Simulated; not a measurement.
## What other settings do to the phonons of Ta2N monolayer

Wanted: the effect of changed and faulty phonon settings on Ta2N monolayer.

Program: an electronic-structure code. Level of theory: DFT PBEsol, scalar-relativistic, plane waves, PAW; PAW set soft_1. Results are calculated unless marked as measured.

### Step 1. Set-up

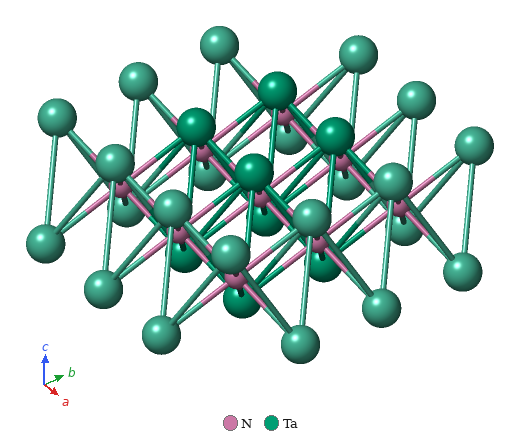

The cell as given, slightly off an axis (nitrogen pink, tantalum teal). 2×2×1 cells are drawn. Some periodic images of atoms are drawn too.

The cell holds 3 atoms: 1 N and 2 Ta. Its edges and angles: a = 3.068 Å, b = 3.068 Å, c = 28.600 Å, α = 90.0°, β = 90.0°, γ = 120.0°. It derives from Ta2N. Vacuum lies along c.

Structure file:

```cif
data_structure
_symmetry_space_group_name_H-M 'P 1'
_symmetry_Int_Tables_number 1
_cell_length_a 3.0681
_cell_length_b 3.0681
_cell_length_c 28.6000
_cell_angle_alpha 90.000
_cell_angle_beta 90.000
_cell_angle_gamma 120.000
_cell_volume 233.15
loop_
_atom_site_label
_atom_site_type_symbol
_atom_site_fract_x
_atom_site_fract_y
_atom_site_fract_z
_atom_site_occupancy
N1 N 0.00000 0.00000 0.34965 1
Ta2 Ta 0.33333 0.66667 0.38998 1
Ta3 Ta 0.66667 0.33333 0.30932 1
```

### Step 2. Zone-centre response

The cell comes from relaxations at this level that are not shown. The zone centre comes first: it holds the modes that light can see, as far as symmetry allows. No field response is asked, since the mesh shows no gap.

The input, input.yaml:

```yaml
crystal:
  lattice:
    - [3.0681275535, 0.0, 0.0]
    - [-1.5340637768, 2.6570764034, 0.0]
    - [0.0, 0.0, 28.6]
  atoms:
    - { symbol: "N", position: [0.0, 0.0, 0.3496503497] }
    - { symbol: Ta, position: [0.3333333333, 0.6666666667, 0.3899813597] }
    - { symbol: Ta, position: [0.6666666667, 0.3333333333, 0.3093193397] }
  periodic: [true, true, false]
kpoints:
  mp_grid: { grid: [18, 18, 1] }
hamiltonian:
  xc: pbesol
  pseudopotentials: { kind: paw, paw: { folder: soft_1 }, xc_functional: pbe }
scf:
  occupations: { method: methfessel_paxton, width: 0.2 }
output:
  eigenvalues: true
phonons:
  method: dfpt
```

Launch:

```
dft run input.yaml --threads 4 --pin off --max-ram 16384MiB --backend cpu --events-out ev --progress --plain --runs-dir out
```

Numbers of over 12 decimals in the logs are rounded to 6 here.

The log of the run:

```text
Warning: crystal.symmetry: narrowed to the stabiliser of the run's FFT grids — unitary ops 12 → 6. A phonons.method: dfpt run fills in the rows of the dynamical matrix that it does not solve by its symmetry operations, which is exact only for operations that map its FFT grids onto themselves: filled in by any other, the frequencies could depend on the order in which like atoms are typed, or, by more than the grids' own error, on where the crystal sits among the grids' points. Excluded: 6 operations. The run can therefore solve more perturbations, solve them on more k-points, or both, and cost more. [rest of the remark cut]
Engine: dft, aarch64-unknown-linux-gnu
Pseudopotentials: kind: paw
Pseudopotential: N, paw, valence charge 5, recommended cutoff 420 eV (normal), soft_1/N.paw
Pseudopotential: Ta, paw, valence charge 13, recommended cutoff 420 eV (normal), soft_1/Ta.paw
Functional definition: PBEsol
  exchange = pbesol_x
  correlation = pbesol_c
Crystal: 3 atoms, lattice volume = 233.154 Å³
Basis set: ecut = 420 eV, 4535 PW (Γ), exchange–correlation on 48×48×384 points (8 copies of the dense FFT grid, shifted against one another)
Bands: 20, of which v1, the nominal top of the filled ones, is band 16 counted from 1 (15 counted from 0)
Symmetry: 12 space group operations
k-points: 91 of 324 (irreducible under 2 space group operations, time reversal used)
Non-local potential: N, projectors of the file, l = 0: 2, l = 1: 2, l = 2: 1
Non-local potential: Ta, projectors of the file, l = 0: 3, l = 1: 2, l = 2: 2, l = 3: 1
PAW form: soft (Blöchl's): semilocal exchange-correlation on the pseudo side does not see the compensation charge
PAW frozen core: N, regenerated for the run's functional, and the local potential with it (the file was generated under x = pbe(κ = 0.804, μ = 0.219515), c = pbe(β = 0.066725))
PAW frozen core: Ta, regenerated for the run's functional, and the local potential with it (the file was generated under x = pbe(κ = 0.804, μ = 0.219515), c = pbe(β = 0.066725))
PAW one-centre angular grid: N, 110 points (default); XC on 64 Gauss nodes
PAW one-centre angular grid: Ta, 590 points (default); XC on 64 Gauss nodes
Initial density: superposition of atomic densities (neutral atoms: chi_scale 0, normalization atom)
Initial wavefunctions: pseudopotential atomic-orbital guess
Functional: x = pbesol(κ = 0.804, μ = 0.123457), c = pbesol(β = 0.046)
SCF iter   1: F=—  HF=-19995.308566 eV  |F-HF|=—  |Δ(HF+E_count)|=         —  Δρ=4.88e-2  dr2=1.20e1  ethr=3.10e-3  ⟨swp⟩=10.7  Hψ=14393  notcnv=0
preconditioner: auto → LDOS  [metal: Δε(μ)=0.018 eV  Ē_g=7.240 eV  σ=0.200 eV  W_gap=0.08  n_scr=16 (ndim 8)  ℏωp=8.8 eV  f_vac=0.742  D(μ)=1.72/eV (n_scr^D=10)  β→1.0]
SCF iter   2: F=—  HF=-19993.048969 eV  |F-HF|=—  |Δ(HF+E_count)|=    2.26e0  S|Δr|=    0.00e0  Δρ=1.66e-2  dr2=1.07e0  ethr=3.10e-3  ⟨swp⟩=5.3  Hψ=6523  notcnv=0  defer=1
SCF iter   3: F=—  HF=-19992.876873 eV  |F-HF|=—  |Δ(HF+E_count)|=   1.72e-1  S|Δr|=    0.00e0  Δρ=4.29e-3  dr2=8.74e-2  ethr=3.10e-3  ⟨swp⟩=3.4  Hψ=4672  notcnv=0  defer=7
SCF iter   4: F=—  HF=-19992.854284 eV  |F-HF|=—  |Δ(HF+E_count)|=   2.26e-2  S|Δr|=    0.00e0  Δρ=1.13e-3  dr2=3.19e-3  ethr=2.82e-4  ⟨swp⟩=3.6  Hψ=4591  notcnv=0  defer=7
SCF iter   5: F=—  HF=-19992.854466 eV  |F-HF|=—  |Δ(HF+E_count)|=   1.82e-4  S|Δr|=    0.00e0  Δρ=2.32e-4  dr2=1.56e-4  ethr=1.03e-5  ⟨swp⟩=3.7  Hψ=3924  notcnv=0  defer=7
SCF iter   6: F=—  HF=-19992.854545 eV  |F-HF|=—  |Δ(HF+E_count)|=   7.91e-5  S|Δr|=    0.00e0  Δρ=7.08e-5  dr2=1.46e-5  ethr=5.05e-7  ⟨swp⟩=4.0  Hψ=4140  notcnv=0  defer=7
SCF iter   7: F=—  HF=-19992.854557 eV  |F-HF|=—  |Δ(HF+E_count)|=   1.13e-5  S|Δr|=    0.00e0  Δρ=1.67e-5  dr2=7.75e-7  ethr=4.70e-8  ⟨swp⟩=4.0  Hψ=4335  notcnv=0  defer=7
SCF iter   8: F=—  HF=-19992.854686 eV  |F-HF|=—  |Δ(HF+E_count)|=   1.30e-4  S|Δr|=    0.00e0  Δρ=2.90e-6  dr2=2.54e-8  ethr=2.50e-9  ⟨swp⟩=3.8  Hψ=4263  notcnv=0  defer=7
SCF iter   9: F=—  HF=-19992.854687 eV  |F-HF|=—  |Δ(HF+E_count)|=   9.80e-8  S|Δr|=    0.00e0  Δρ=5.89e-7  dr2=1.03e-9  ethr=8.19e-11  ⟨swp⟩=3.8  Hψ=4073  notcnv=0  defer=7
SCF iter  10: F=—  HF=-19992.854687 eV  |F-HF|=—  |Δ(HF+E_count)|=   4.23e-9  S|Δr|=    0.00e0  Δρ=1.43e-7  dr2=4.34e-11  ethr=3.33e-12  ⟨swp⟩=4.3  Hψ=4865  notcnv=0  defer=7
SCF iter  11: F=-19992.854687 eV  HF=-19992.854687 eV  |F-HF|=5.46e-11  |Δ(HF+E_count)|=  5.71e-10  S|Δr|=    0.00e0  Δρ=2.69e-8  dr2=1.24e-12  ethr=1.00e-12  ⟨swp⟩=17.1  Hψ=17004  notcnv=0
SCF 1 converged in 11 iterations: F = -19992.854687 eV  dr2 = 1.24e-12
  greatest PAW one-centre occupation: 0.999 electrons in one spin orbital (limit 2), on the Ta atom at site 2 (counted from 0), in its partial waves of l = 0
DFPT response loops at Γ: preconditioner auto → none (partly filled bands, converged f_vac=0.746); β = 0.50; Broyden in place of MSR1
SCF converged after 11 iterations
Stability not checked: this state was not tested for a lower state beside it, because cold or Methfessel-Paxton smearing, or corrected tetrahedra, fill the levels in a way that the test cannot read (fill_not_monotonic; see scf.lower_state_search)
Free energy (F): -19992.854687 eV
Harris-Foulkes:  -19992.854687 eV  (|F-HF|=5.46e-11)
Internal energy: -19992.857832 eV  (E = F + TS)
E sigma→0 (E₀):  -19992.855473 eV
Entropy (-TS):   0.003145 eV (1.048 meV/atom)
Fermi energy:    -4.893898 eV
--- Per-component energies (eV) ---
  E_band       = -935.027556
  E_kinetic    = 915.416522
  E_local      = -63259.380780  (includes V_loc(G=0)·N_el)
  E_nonlocal   = 17.944351
  E_hartree    = 31080.785354
  E_xc         = -695.252084
  E_vxc        = -540.247640  (∫ρ·V_xc dr)
  E_paw        = -16486.009795  (= ΣΔE_a)
  E_vpaw       = -230.331594  (= ΣTr[D̂ρ^β])
  E_aug_tail   = 0.001027  (compensation charges beyond the density's cutoff)
  E_ewald      = 28433.182048
  E_core_change = 0.455524  (= ΣΔE_core)
  E_smearing   = 0.003145  (= −TS)
  E_closure    = -0.000000  (closes the sum)
  Σ components = -19992.854687   (vs F -19992.854687, Δ=0.00e0)
--- Band table (eV; the first three rows and the last of 91) ---
  k-point 0: bands = [... 12 lower, -7.5687, -5.9408, -5.7311, -5.6025, -5.6025, -3.4592, -3.4335, -3.4335]
  k-point 1: bands = [... 12 lower, -7.4453, -6.0938, -5.7322, -5.6689, -5.5308, -3.8831, -3.4883, -2.8685]
  k-point 2: bands = [... 12 lower, -7.1589, -6.4561, -6.0442, -5.5196, -5.3241, -3.9896, -3.5388, -2.9017]
  k-point 90: bands = [... 12 lower, -7.4616, -6.5422, -5.8232, -4.8004, -3.1701, -3.0007, -1.8801, -1.4827]
--- Phonons (Γ-DFPT): 6 representative perturbations + reference, on 91 of 324 k-points (Σ response iterations 32) ---
  ASR residual: 1.874e-5 → 0.000e0 eV/Å²; symmetrization residual: 1.228e-5 eV/Å²
  The last average, over the group as it would stand without the narrowing to the FFT grids, took up to 2.088e-6 eV/Å² of the zone centre's force constants
  ASR residual per site (eV/Å²): 1.77e-5 1.87e-5 1.74e-5
  Γ frequencies (cm⁻¹): 0.00 0.00 0.00 121.11 121.11 188.99 542.00 542.00 587.39
  non-analytic LO–TO correction: not included (Born effective charges unavailable; polar crystals: no LO–TO splitting at Γ)
```

The job ended after 84 s (4 threads of Arm Neoverse V2, shared host; peak memory 1.5 GiB).

In the SCF lines HF is the Harris–Foulkes energy and dr2 the Hartree energy of the density residual, in eV; the loop may stop once dr2 is under the threshold and the program's other checks hold. Hψ counts applications of the Hamiltonian.

This step gave:

```
gap on the k-mesh                                       : 0 eV
sum-rule residual before enforcement                    : 1.87e-5 eV/Å²
point group                                             : -3m
area per atom                                           : 2.717 Å²
highest optical mode at the zone centre (no LO-TO term) : 587.4 cm⁻¹
lowest optical zone-centre mode                         : 121.1 cm⁻¹
```

Patterns of degenerate modes are one choice out of their space. The modes at Γ (shares of kinetic energy by element, %):

| mode | frequency (cm⁻¹) | symmetry | N % | Ta % |
| --- | --- | --- | --- | --- |
| 1 | 0.0 | acoustic | 4 | 96 |
| 2 | 0.0 | acoustic | 4 | 96 |
| 3 | 0.0 | acoustic | 4 | 96 |
| 4 | 121.1 | Eg | 0 | 100 |
| 5 | 121.1 | Eg | 0 | 100 |
| 6 | 189.0 | A1g | 0 | 100 |
| 7 | 542.0 | Eu | 96 | 4 |
| 8 | 542.0 | Eu | 96 | 4 |
| 9 | 587.4 | A2u | 96 | 4 |

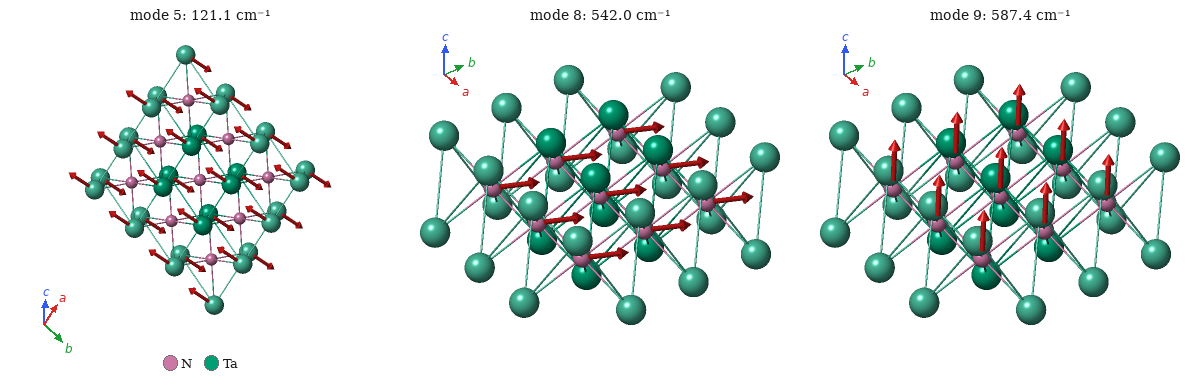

Displacement patterns of modes 5, 8 and 9 at Γ; arrows are exaggerated. 2×2×1 cells are drawn. Some periodic images of atoms are drawn too.

Before it was imposed, the acoustic sum rule was missed by 1.9e-5 eV/Å². Small misses are needed for a sound result but don't prove that mesh and cutoff are converged. The lowest optical mode is real, 121 cm⁻¹.

### Step 3. Phonons on a q mesh

Stability and thermal properties need the whole zone. Linear response on a 6×6×1 q mesh gives force constants as far as a supercell of that size would.

input.yaml, as its differences from that of step 2:

```diff
@@ -21 +21,10 @@
   method: dfpt
+  qmesh: [6, 6, 1]
+  temperatures: { t_max: 1000, t_step: 50 }
+  qpath:
+    path:
+      - [0.0, 0.0, 0.0]
+      - [0.5, 0.0, 0.0]
+      - [0.33333333, 0.33333333, 0.0]
+      - [0.0, 0.0, 0.0]
+    npoints: 10
```

The log of the run:

```text
[...]
Crystal: 3 atoms, lattice volume = 233.154 Å³
Basis set: ecut = 420 eV, 4535 PW (Γ), exchange–correlation on 48×48×384 points (8 copies of the dense FFT grid, shifted against one another)
Bands: 20, of which v1, the nominal top of the filled ones, is band 16 counted from 1 (15 counted from 0)
Symmetry: 12 space group operations
k-points: 37 of 324 (irreducible under 6 space group operations, time reversal used)
[...]
SCF iter   1: F=—  HF=-19995.308518 eV  |F-HF|=—  |Δ(HF+E_count)|=         —  Δρ=4.88e-2  dr2=1.20e1  ethr=3.10e-3  ⟨swp⟩=10.8  Hψ=5855  notcnv=0
[...]
SCF iter  11: F=-19992.854687 eV  HF=-19992.854687 eV  |F-HF|=3.64e-11  |Δ(HF+E_count)|=   1.09e-9  S|Δr|=    0.00e0  Δρ=3.52e-8  dr2=2.22e-12  ethr=1.00e-12  ⟨swp⟩=17.7  Hψ=7060  notcnv=0
SCF 1 converged in 11 iterations: F = -19992.854687 eV  dr2 = 2.22e-12
[...]
phonons: the bands overlap, so this run is a metal and interpolates without the dipole-dipole term. If the crystal is really an insulator or semiconductor, its LO-TO splitting is missing
NSCF: frozen V_eff on 37 k-points
WARN: eigensolver did not converge (k=10): 1 band(s) unlocked after 2 eigensolves, warm-restarted (20 sweeps on the last) at ethr=1.22e-12 eV (storage-precision floor; scheduled 1.00e-12 eV) (lowest unlocked band 19, counted from 0; max residual 5.03e-5 eV among the unlocked bands, 5.03e-5 eV over every band; other slots of this pass that fall short are told together in one closing line; warning suppressed until the next SCF loop or pass starts)
WARN: eigensolver did not converge in 2 slots of this pass, the one above among them; of largest residual over every band (k=10): 1 band(s) unlocked (lowest unlocked band 19, counted from 0; max residual 5.03e-5 eV among the unlocked bands, 5.03e-5 eV over every band); of lowest unlocked band (k=10): band 19
[...]
DFPT response loops at q = (0, 0, 0) (fractional): preconditioner auto → none (partly filled bands, converged f_vac=0.746); β = 0.50; Broyden in place of MSR1
[...]
SCF converged after 11 iterations
[...]
Free energy (F): -19992.854687 eV
[...]
Internal energy: -19992.857832 eV  (E = F + TS)
E sigma→0 (E₀):  -19992.855473 eV
Entropy (-TS):   0.003145 eV (1.048 meV/atom)
Fermi energy:    -4.893899 eV
[...]
--- Band table (eV; the first three rows and the last of 37) ---
  k-point 0: bands = [... 12 lower, -7.5687, -5.9408, -5.7311, -5.6025, -5.6025, -3.4592, -3.4335, -3.4335]
  k-point 1: bands = [... 12 lower, -7.4453, -6.0938, -5.7322, -5.6689, -5.5308, -3.8831, -3.4883, -2.8685]
  k-point 2: bands = [... 12 lower, -7.1589, -6.4561, -6.0442, -5.5196, -5.3241, -3.9896, -3.5388, -2.9017]
  k-point 36: bands = [... 12 lower, -6.3791, -6.3764, -6.3764, -4.5639, -3.3921, -3.3921, -1.5947, -1.5947]
--- Phonons (Γ-DFPT): 6 representative perturbations + reference (Σ response iterations 32) ---
  ASR residual: 2.337e-5 → 0.000e0 eV/Å²; symmetrization residual: 7.137e-6 eV/Å²
[...]
ASR residual per site (eV/Å²): 2.34e-5 7.25e-6 3.84e-6
  Γ frequencies (cm⁻¹): 0.00 0.00 0.00 121.11 121.11 188.99 542.00 542.00 587.39
--- Phonons (arbitrary-q DFPT): 7 irreducible q on the 6×6×1 mesh ---
  q = [0.0000, 0.0000, 0.0000] (star 1, of the zone-centre solve; hermiticity 8.34e-7, symmetrization 5.97e-11, taken by the last average 1.63e-7): 0.00 0.00 0.00 121.11 121.11 188.99 542.00 542.00 587.39
  q = [0.0000, 0.1667, 0.0000] (star 6, 9 solved perturbations on 171 of 324 k-point pairs; hermiticity 4.20e-7, symmetrization 2.05e-10, taken by the last average 1.71e-7): 30.70 64.14 91.96 120.65 123.22 184.59 535.54 536.27 571.01
[...]
q = [0.1667, 0.1667, 0.0000] (star 6, 6 solved perturbations in 1485 linear systems a pass and spin channel, the states on 324 of 324 k-point pairs; hermiticity 7.44e-7, symmetrization 1.96e-10, taken by the last average 1.70e-7): 70.89 101.08 115.76 125.47 129.20 184.00 532.21 550.09 560.42
[...]
sum rule: each row above includes the acoustic sum rule's correction from the zone centre's row sums; it moved no ω² by more than (0.67 cm⁻¹)²
  mesh force constants: q→R imaginary residual 3.13e-18; ASR residual 2.337e-5 → 0.000e0 eV/Å²; symmetrization residual 7.105e-15 eV/Å²
  interpolated dispersion: 31 rows × 9 modes
  density of states and harmonic sums: on the 24×24×1 q-mesh, interpolated from the force constants of a 6×6×1 supercell (no non-analytic term)
  largest difference from the sums on the solved wave vectors: F 2.47e-2 eV, S 3.05e-5 and C_V 5.83e-6 eV/K
  zero-point energy: 0.147592 eV/cell   skipped modes (ω ≤ 0): 4, of them read as no rigid motion or as one in doubt: 1 (1.042e-2 modes/cell left out, lowest -3.54 cm⁻¹)   left out of the sums: 1.74e-3 of the cell's modes: C_V's classical limit lies that fraction below 3 k_B per atom; for a crystal, a wire or a layer, F and S can be off by more, and a phonons.interpolated_qmesh denser along its periods is the remedy for the sampling
```

It took 20 min on 4 threads; peak memory 3.1 GiB.

This step gave:

| Item | Value |
| --- | --- |
| sum-rule residual before enforcement | 2.34e-5 eV/Å² |
| lowest frequency on the path | -3.659 cm⁻¹ |
| highest frequency on the path or at a solved wavevector | 587.4 cm⁻¹ |
| mean frequency | 264.9 cm⁻¹ |
| lowest mode on the q mesh (acoustic modes at Γ apart) | 30.7 cm⁻¹ |
| zero-point energy per atom | 49.2 meV |
| heat capacity at 300 K | 20.89 J/(mol atoms K) |
| vibrational entropy at 300 K | 28.96 J/(mol atoms K) |
| edges of the widest gap between branches, on path and mesh | 192.3, 518.3 cm⁻¹ |

Frequencies (cm⁻¹) solved at each irreducible wavevector; negative means imaginary. Frequencies by wavevector, by row:

| q in reciprocal lattice units | star | mode 1 | mode 2 | mode 3 | mode 4 | mode 5 | mode 6 | mode 7 | mode 8 | mode 9 |
| --- | --- | --- | --- | --- | --- | --- | --- | --- | --- | --- |
| 0 0 0 | 1 | 0 | 0 | 0 | 121.1 | 121.1 | 189 | 542 | 542 | 587.4 |
| 0 0.1667 0 | 6 | 30.7 | 64.1 | 92 | 120.7 | 123.2 | 184.6 | 535.5 | 536.3 | 571 |
| 0 0.3333 0 | 6 | 91.6 | 105.6 | 117.6 | 128.2 | 133.5 | 182.3 | 540.6 | 554.6 | 560.5 |
| 0 -0.5 0 | 3 | 99.4 | 112.6 | 114.9 | 127.1 | 134.7 | 192.3 | 518.3 | 552.3 | 576.5 |
| 0.1667 0.1667 0 | 6 | 70.9 | 101.1 | 115.8 | 125.5 | 129.2 | 184 | 532.2 | 550.1 | 560.4 |
| 0.1667 0.3333 0 | 12 | 110.3 | 113.2 | 116.1 | 128.4 | 141.3 | 181.7 | 528 | 545.3 | 557.2 |
| 0.3333 0.3333 0 | 2 | 110.6 | 128.1 | 128.1 | 143.1 | 143.1 | 178.2 | 550.1 | 550.1 | 558.5 |

Symmetry leaves 7 wavevectors to solve. The lowest mode among them, the acoustic zeros apart, lies at q = (0, 0.167, 0) and is real, 30.7 cm⁻¹.

### Step 4. Test: one atom moved

The change under test: one atom moved. Away from rest the second derivatives are not those of a minimum. Against the base run the input also has no q mesh and a cap on SCF iterations.

input.yaml, the sections that differ from step 3:

```yaml
crystal:
  lattice:
    - [3.0681275535, 0.0, 0.0]
    - [-1.5340637768, 2.6570764034, 0.0]
    - [0.0, 0.0, 28.6]
  atoms:
    - { symbol: "N", position: [0.0260745352, 0.0, 0.3496503497] }
    - { symbol: Ta, position: [0.3333333333, 0.6666666667, 0.3899813597] }
    - { symbol: Ta, position: [0.6666666667, 0.3333333333, 0.3093193397] }
  periodic: [true, true, false]
scf:
  occupations: { method: methfessel_paxton, width: 0.2 }
  max_iter: 90
phonons:
  method: dfpt
# kpoints, hamiltonian, output: as in step 3
```

The log of the run:

```text
[...]
Crystal: 3 atoms, lattice volume = 233.154 Å³
Basis set: ecut = 420 eV, 4535 PW (Γ), exchange–correlation on 48×48×384 points (8 copies of the dense FFT grid, shifted against one another)
Bands: 20, of which v1, the nominal top of the filled ones, is band 16 counted from 1 (15 counted from 0)
Symmetry: 2 space group operations
k-points: 164 of 324 (irreducible under 1 space group operation, time reversal used)
[...]
SCF iter   1: F=—  HF=-19995.297054 eV  |F-HF|=—  |Δ(HF+E_count)|=         —  Δρ=4.92e-2  dr2=1.23e1  ethr=3.10e-3  ⟨swp⟩=10.7  Hψ=25961  notcnv=0
[...]
SCF iter  11: F=-19992.807960 eV  HF=-19992.807960 eV  |F-HF|=1.96e-10  |Δ(HF+E_count)|=   1.61e-9  S|Δr|=    0.00e0  Δρ=5.03e-8  dr2=3.68e-12  ethr=1.00e-12  ⟨swp⟩=14.8  Hψ=34418  notcnv=0
SCF 1 converged in 11 iterations: F = -19992.807960 eV  dr2 = 3.68e-12
[...]
SCF converged after 11 iterations
[...]
Free energy (F): -19992.807960 eV
[...]
Internal energy: -19992.810584 eV  (E = F + TS)
E sigma→0 (E₀):  -19992.808616 eV
Entropy (-TS):   0.002624 eV (0.875 meV/atom)
Fermi energy:    -4.884285 eV
Step filling:    the computed levels leave a gap of 0.0000 eV = 0.0 smearing widths at the electron count; against every level under it full and every level over it empty, smearing changes F+E_penalty+E_count by -0.192 meV and its σ→0 estimate by -0.848 meV
[...]
--- Band table (eV; the first three rows and the last of 164) ---
  k-point 0: bands = [... 12 lower, -7.5566, -5.9644, -5.7251, -5.5869, -5.5788, -3.8205, -3.4505, -3.0189]
  k-point 1: bands = [... 12 lower, -7.4348, -6.0902, -5.7579, -5.6754, -5.4738, -3.9451, -3.5839, -2.6650]
  k-point 2: bands = [... 12 lower, -7.1508, -6.4372, -6.0536, -5.5285, -5.2832, -3.9824, -3.6723, -2.7777]
  k-point 163: bands = [... 12 lower, -8.8255, -5.2426, -5.0518, -3.5916, -3.2258, -2.7769, -2.0700, -1.8647]
[...]
ASR residual: 6.883e-5 → 0.000e0 eV/Å²; symmetrization residual: 4.323e-6 eV/Å²
[...]
ASR residual per site (eV/Å²): 2.38e-5 6.88e-5 6.20e-5
  Γ frequencies (cm⁻¹): 0.00 0.00 0.00 120.13 120.14 187.22 542.37 547.03 589.84
[...]
```

The job ended after 3.6 min (4 threads; peak memory 2.3 GiB; 14 min of CPU time).

The run finished. A setting was moved off its sound value on purpose, so it serves as a test and not as the result.

The fault put into the input: an atom off its rest position.

(Part 1 of 2 ends here.)

[Logs are printed without paths, hosts, clocks, repeated set-up lines and the standing remarks that a program may print on its own settings, such as how far it seeks lower states.]

[Hosts, paths, dates, database ids (printed as entryN), source tags and the programs' standing remarks are cut or masked in the printed files.]
